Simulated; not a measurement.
# Electron bands of MgI₂

A single layer of MgI₂ with a hexagonal cell, 3.4 Å from its lowest to its highest nuclei, a = 4.072 Å in the plane. These bands were computed with PBEsol (a plane-wave cutoff of 420 eV and 6 × 6 × 1 k-points). Dots are the computed points. Zero is the top of the valence band.

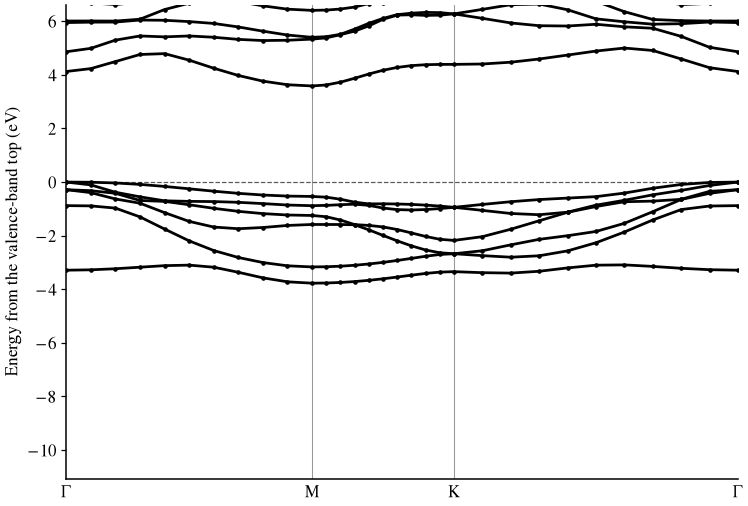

Along this path the valence-band top lies at Γ and the conduction-band bottom at M. That makes an indirect gap of 3.59 eV. Vertical transitions start at 4.12 eV, at M. The top valence bands (6 of them) reach down to −3.8 eV. Gaps from PBEsol tend to fall short of measured ones, often by a third or more. Spin–orbit coupling is left out.

```
point  highest filled (eV)  lowest empty (eV)  difference (eV)
    Γ                 0.00               4.13             4.13
    M                −0.54               3.59             4.12
    K                −0.94               4.39             5.33
```

The run (SCF and bands, PBEsol, MgI2, 3 atoms, k-mesh 6×6×1, cutoff 420 eV) took 4.1 s on 4 threads of Arm Neoverse V2, shared host.
